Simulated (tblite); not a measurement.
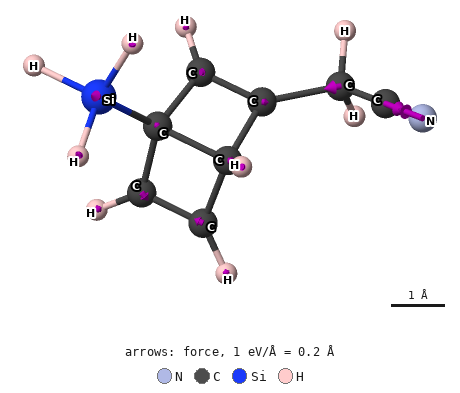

Starting geometry of C$_{8}$H$_{9}$NSi with the computed forces as purple arrows. Style: ball-and-stick. Shown at a tilt.

Theory: tblite 0.8.0, GFN2-xTB geometry optimisation, gas phase. 

> Is this structure relaxed? If not, where do the atoms go?

It isn't relaxed: the largest force vector, on the N atom, is 3.82 eV/Å. The final displacements have little in common with the starting forces (cosine between the two patterns 0.13). After 103 geometry steps the energy has fallen by 7.51 kcal/mol. The atom that moves furthest after the best rigid fit is the N atom (0.83 Å). Largest moves by element: N 0.83 Å, H 0.61 Å, C 0.38 Å, Si 0.11 Å. Near-neighbour distances that change, for instance: C–C 1.573 → 1.494 Å, H–Si 1.502 → 1.463 Å, C–N 1.175 → 1.143 Å, C–C 1.538 → 1.511 Å. Bond angles that change, for instance: C–C–H 119.2° → 124.7°, C–C–C 116.8° → 112.6°, Si–C–C 118.3° → 122.5°. Among other motions, torsion angles change about C–C by about 30°. Cost: 1.6 s on 1 thread of Arm Neoverse N1 (shared host).
